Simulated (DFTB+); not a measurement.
## Geometry relaxation of TiH3O3F (part 3 of 3)

Continued. System: TiH3O3F, SMILES [OH][Ti]([OH])([OH])[F]. Method: GFN1-xTB, R-SCC, dispersion built in (DFTB+ 25.1). The geometry comes from this level: GFN2-xTB. The settings are looser than a standard set-up, so the numbers are not reference values.

Geometry of the input (Å):
```
O  -0.7113  1.3311  0.6396
Ti 0.1018  0.1340  -0.2831
O  1.4806  -0.4239  0.5672
O  -0.9667  -1.1684  -0.6004
F  0.6055  0.8313  -1.7859
H  -1.6149  1.5875  0.8393
H  2.0774  -0.1640  1.2724
H  -0.9726  -2.1277  -0.6491
```

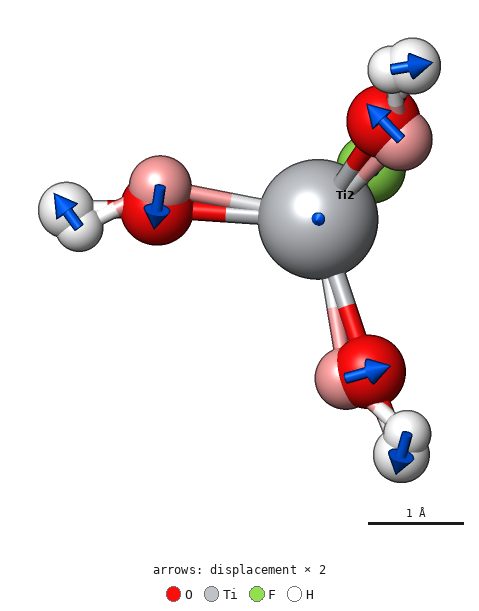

**Figure 1.** Start (faint) and end (solid) with the displacements as blue arrows, magnified 2 times (ball-and-stick view, seen at a tilt). The two geometries are laid on each other by the best rigid fit. Over 17 geometry steps the energy falls by 0.128 eV. The largest moves after the best rigid fit, 0.27 Å, are those of O1 and O4. Largest moves by element: O 0.27 Å, H 0.26 Å, F 0.09 Å, Ti 0.05 Å. Distances before and after: Ti2–F5 1.732 → 1.701 Å, Ti2–O3 1.713 → 1.698 Å, O1–Ti2 1.716 → 1.701 Å, O3–H7 0.960 → 0.955 Å. Among the angles that change: Ti2–O1–H6 138.1° → 173.5°, Ti2–O4–H8 140.5° → 174.6°, O3–Ti2–F5 109.1° → 106.5°. (Atoms are counted from 1 in the order of the input.)

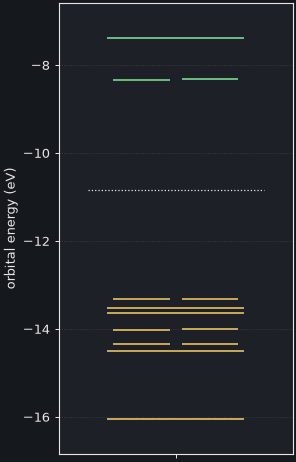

**Figure 2.** Orbital energies near the frontier; the dotted line parts filled from empty levels, and levels within 0.02 eV of each other stand side by side. Highest filled −13.33 eV, lowest empty −8.33 eV, 5.00 eV apart.

### Key numbers

```tsv
quantity	value
outcome	converged
Mermin free energy	−22.288188 hartree
basis functions	31
largest force	0.126 eV/Å
HOMO	−13.33 eV
LUMO	−8.33 eV
dipole moment	3.81 D
hardware	1 thread of AMD EPYC (Zen 5), 32 GiB of memory available, shared host
peak memory	0.074 GiB
```

### Notes

Settings noted for this run: gtol. These settings are looser than, or depart from, a standard set-up, so the numbers are not reference values for this system.

The DFTB+ run behind this (8 atoms in its input) needed 0.32 s (wall time) on one thread of AMD EPYC 9R45 (Zen 5). The command was `dftb+ > run.log`. The machine was shared, so the time is rough.
